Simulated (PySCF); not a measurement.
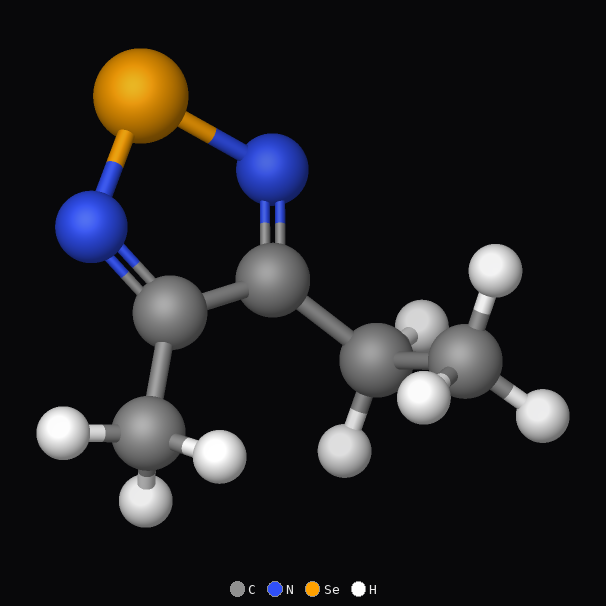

Computed geometry: GFN2-xTB optimisation. No frequency run is at hand to confirm it as a minimum. Level of theory: PBE0/pcSseg-1, gas phase (PySCF 2.14.0).

Predict the main results.

The species is C₅H₈N₂Se (`CCc1n[se]nc1C`).
- dipole moment: 1.95 D
- HOMO energy (Kohn–Sham orbital): −7.10 eV
- LUMO energy (Kohn–Sham orbital): −1.33 eV
- HOMO–LUMO gap: 5.77 eV

The geometry is semi-empirical. Around Se such bond lengths and angles can be off by a tenth of an ångström or more and by several degrees, and values that hang on the shape move with them.

Time and hardware: the PBE0/pcSseg-1 NMR shielding run behind this (16 atoms in its input) needed 48 s of wall time on one thread (processor not recorded).
